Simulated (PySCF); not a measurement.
# C3H2NO− (SMILES C=C([O-])C#N): HF/6-31G(d,p) (spherical functions)

What is the vertical ionisation energy of C3H2NO− at HF/6-31G** (spherical functions)? The job is set up through a Python script.

The results are computed with PySCF 2.14.0.

### 1 The molecule

C3H2NO−: 7 atoms, total charge -1, spin state singlet. As SMILES, `C=C([O-])C#N`. Geometry: relaxed at GFN2-xTB.

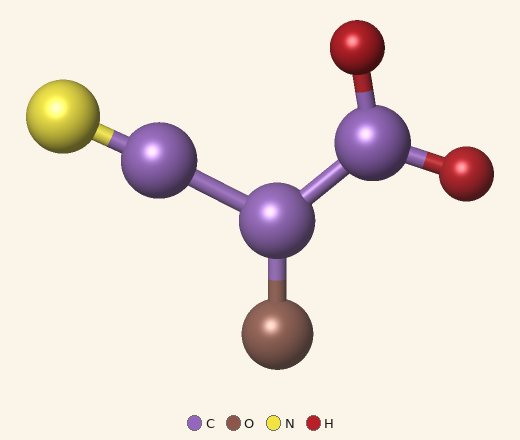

Viewed from a chosen angle; carbon purple, oxygen brown, nitrogen yellow, hydrogen red.

### 2 A single-point energy at HF/6-31G(d,p) (spherical functions)

calc.py

```python
# C=C([O-])C#N
from pyscf import gto

mol = gto.M(
    atom='''
C    0.448030  -0.367250   0.868120
C   -0.558530   0.040220   0.037920
O   -1.811080   0.084490   0.237940
C   -0.071360   0.478870  -1.256330
N    0.265840   0.832740  -2.302410
H    0.247440  -0.724040   1.866640
H    1.479660  -0.345020   0.548130
''',
    verbose=3,
    charge=-1,
    max_memory=1860,
    basis='6-31g**',
)

mf = mol.RHF()
mf.conv_tol = 1e-10
mf.kernel()
if not mf.converged:
    mf = mf.newton().run(mf.mo_coeff, mf.mo_occ)

etot = mf.e_tot
print('E = %.10f Eh' % etot)
```

The run is started by

```console
OMP_NUM_THREADS=1 python calc.py
```

The program printed:

```text
converged SCF energy = -244.05278464953
E = -244.0527846495 Eh
```

Run time: 0.9 s. Hardware: 1 thread of AMD EPYC 9R45 (Zen 5), shared host; peak memory 0.16 GiB.

### 3 Doublet neutral C3H2NO

geometry.xyz

```xyz
7
C3H2NO
C      0.448030    -0.367250     0.868120
C     -0.558530     0.040220     0.037920
O     -1.811080     0.084490     0.237940
C     -0.071360     0.478870    -1.256330
N      0.265840     0.832740    -2.302410
H      0.247440    -0.724040     1.866640
H      1.479660    -0.345020     0.548130
```

input.py

```python
from pyscf import gto

system = gto.Mole()
system.atom = 'geometry.xyz'
system.charge = 0
system.spin = 1
system.max_memory = 1860
system.verbose = 4
system.basis = '6-31g**'
system.build()

mf = system.UHF()
mf.conv_tol = 1e-10
mf.kernel()
if not mf.converged:
    mf = mf.newton().run(mf.mo_coeff, mf.mo_occ)

energy = mf.e_tot
print('E(%s) = %.9f' % ('HF', energy))
```

The run is started by

```console
OMP_NUM_THREADS=1 python input.py
```

The program printed:

```text
PySCF version 2.14.0

[INPUT] num. atoms = 7
[INPUT] num. electrons = 35
[INPUT] charge = 0
[INPUT] spin (= nelec alpha-beta = 2S) = 1
[INPUT] symmetry False subgroup None
[INPUT] Mole.unit = angstrom
[INPUT] Symbol           X                Y                Z      unit          X                Y                Z       unit  Magmom
[INPUT]  1 C      0.448030000000  -0.367250000000   0.868120000000 AA    0.846653995589  -0.694001919247   1.640509043257 Bohr   0.0
[INPUT]  2 C     -0.558530000000   0.040220000000   0.037920000000 AA   -1.055468732353   0.076004784730   0.071658414644 Bohr   0.0
[INPUT]  3 O     -1.811080000000   0.084490000000   0.237940000000 AA   -3.422445189677   0.159662960265   0.449641434079 Bohr   0.0
[INPUT]  4 C     -0.071360000000   0.478870000000  -1.256330000000 AA   -0.134850856249   0.904933149270  -2.374119622075 Bohr   0.0
[INPUT]  5 N      0.265840000000   0.832740000000  -2.302410000000 AA    0.502364792954   1.573650532970  -4.350924326460 Bohr   0.0
[INPUT]  6 H      0.247440000000  -0.724040000000   1.866640000000 AA    0.467593832262  -1.368237303230   3.527438373158 Bohr   0.0
[INPUT]  7 H      1.479660000000  -0.345020000000   0.548130000000 AA    2.796152157474  -0.651993307497   1.035815580658 Bohr   0.0

[... 124 lines left out ...]
converged SCF energy = -244.024623272587  <S^2> = 1.0716234  2S+1 = 2.2992377
E(HF) = -244.024623273
```

It took 1.4 s on 1 thread of AMD EPYC 9R45 (Zen 5), shared host; peak memory 0.16 GiB.

### 4 What came out

At HF/6-31G** (spherical functions):

```
                                                              quantity          value
                                         singlet C3H2NO−: total energy  -244.05278 Eh
                                          singlet C3H2NO−: HOMO energy       -2.71 eV
                                          singlet C3H2NO−: LUMO energy        9.01 eV
singlet C3H2NO−: HOMO–LUMO gap (to an unbound level, set by the basis)       11.72 eV
                                  doublet neutral C3H2NO: total energy  -244.02462 Eh
                                 doublet neutral C3H2NO: dipole moment         3.99 D
            doublet neutral C3H2NO: HOMO energy (highest over α and β)      -11.95 eV
             doublet neutral C3H2NO: LUMO energy (lowest over α and β)        1.08 eV
                                          doublet neutral C3H2NO: ⟨S²⟩          1.072
                   vertical detachment energy (to the doublet neutral)       0.766 eV
```

What this shows: The vertical ionisation energy comes to 0.77 eV (17.7 kcal/mol). −ε(HOMO) before ionisation, 2.71 eV, is 1.94 eV above this ionisation energy. ⟨S²⟩ (doublet neutral C3H2NO) is 1.07 where a pure doublet has 0.75: the reference is spin-contaminated.
